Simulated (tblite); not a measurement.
## Frequency calculation, with input and output: Si₃N₃H₉

Si₃N₃H₉, computed with GFN2-xTB harmonic vibrations, gas phase (tblite 0.8.0).

It belongs to a series of runs on one base structure; here: H on Si replaced by NHSiH3.

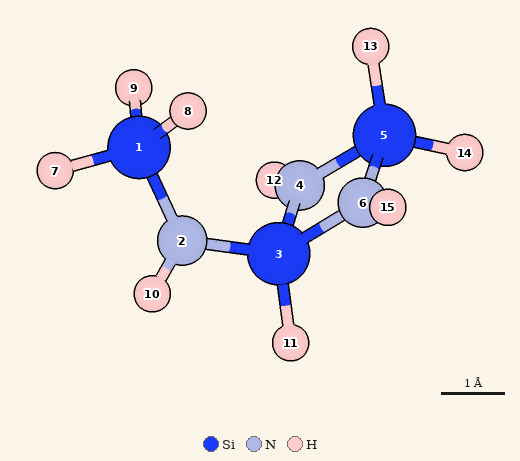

Fig. 1: The structure as given in the input (ball-and-stick view, seen at a tilt; atoms are numbered from 1 in the order of the input).

**Input file**
```
{"job": {"kind": "ir", "xc": "GFN2-xTB", "basis": "xTB"}, "charge": 0, "multiplicity": 1}
Si    -2.253775     0.333741     0.099265
N     -1.386292    -1.142175    -0.144493
Si     0.325835    -1.341674    -0.169379
N      1.184567    -0.224206    -1.185445
Si     2.084478     0.549556     0.080837
N      1.214200    -0.552456     1.100194
H     -3.665951    -0.040120    -0.044856
H     -2.019811     0.883867     1.440133
H     -1.861593     1.310372    -0.917679
H     -1.918558    -1.993377    -0.144888
H      0.620650    -2.756931    -0.364605
H      1.209483    -0.116212    -2.181009
H      1.757360     1.959978     0.278900
H      3.520799     0.283763     0.034517
H      1.184194    -0.651792     2.096595
```

The first line tells a small driver script what to run in tblite; the rest is the geometry in Å.

Run on 1 CPU thread, shared host.

Run as:
```bash
OMP_NUM_THREADS=1 python <driver script> task.json out
```

**The program's output**
```
mode    cm-1     km/mol
  1      30.9      8.99
  2      51.8     12.83
  3      57.8      8.02
  4     127.7     28.30
  5     135.1     27.55
  6     167.0     44.56
  7     193.7      2.15
  8     290.7    105.45
  9     372.7     72.67
 10     431.4      2.41
 11     440.4      0.59
 12     504.5     10.90
 13     552.3     88.96
 14     573.6     29.16
 15     582.9     63.14
 16     606.2    117.90
 17     657.6     50.13
 18     748.8    203.60
 19     759.7     27.52
 20     765.0    146.17
 21     782.7    315.97
 22     797.4    135.24
 23     813.6    240.53
 24     852.8    308.80
 25     868.8    507.63
 26     923.2     46.00
 27    1004.2    193.83
 28    1059.2      0.38
 29    1107.5    512.04
 30    1190.0    259.41
 31    2199.0    402.51
 32    2212.1    383.09
 33    2227.7    436.61
 34    2246.4    189.55
 35    2262.7    363.70
 36    2275.8    426.76
 37    3514.1      0.51
 38    3534.4     11.14
 39    3544.5      0.03
```

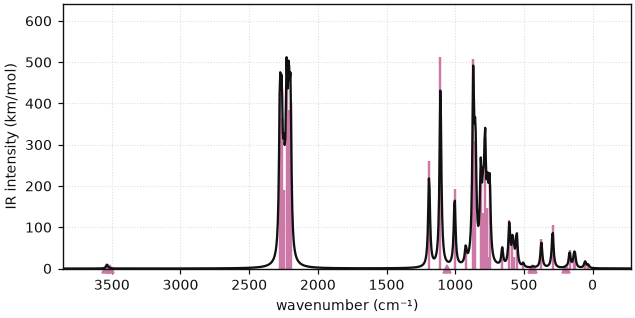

Fig. 2: Harmonic infrared spectrum, unscaled: sticks (degenerate modes added up, dark ones marked on the axis) with a Lorentzian envelope of 16 cm⁻¹ full width, scaled to the tallest stick. 39 modes from 31 to 3544 cm⁻¹, none imaginary. The strongest line is at 1108 cm⁻¹ (512 km/mol).

**Results in brief**

| quantity | value |
| --- | --- |
| outcome | converged |
| total energy | −507.6611 eV |
| zero-point energy | 59.2780 kcal/mol |
| wall time | 0.93 s |
| peak memory | 0.18 GiB |

Hardware: one thread of Intel Xeon. The machine was shared with other jobs.
